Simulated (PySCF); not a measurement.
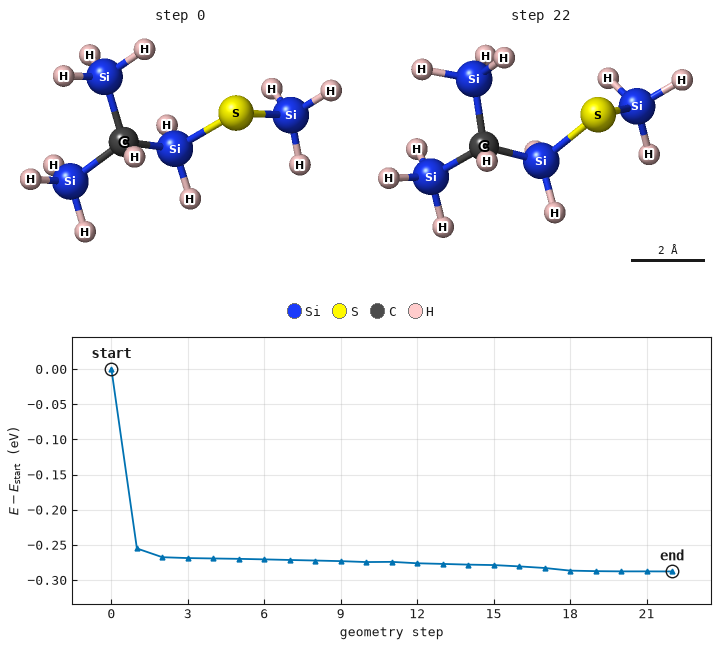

First and last geometry of a relaxation of CH$_{12}$SSi$_{4}$, with the history of the run. A ball-and-stick model, seen at a tilt.

The start comes from GFN2-xTB. Its atoms were then displaced at random by about 0.01 Å.

The calculation used PBE0-D3(BJ)/def2-SVP geometry optimisation, gas phase in PySCF. 

### Read the history and describe the run.

It converged. Over 22 geometry steps the energy falls by 0.288 eV. The atom that moves furthest after the best rigid fit is an H atom (1.00 Å). By element the largest moves are H 1.00 Å, Si 0.55 Å, S 0.22 Å, C 0.18 Å. Among the contacts that change: H–Si 1.438 → 1.494 Å, C–Si 1.938 → 1.889 Å, H–Si 1.456 → 1.497 Å, C–Si 1.852 → 1.871 Å. Among the angles between lasting bonds that change: Si–S–Si 103.4° → 97.9°, S–Si–H 105.4° → 110.1°, H–Si–H 114.4° → 109.8°. Among other motions, groups turn about S–Si by about 25°. Cost: 5.6 min on 1 thread of Arm Neoverse V1 (shared host).
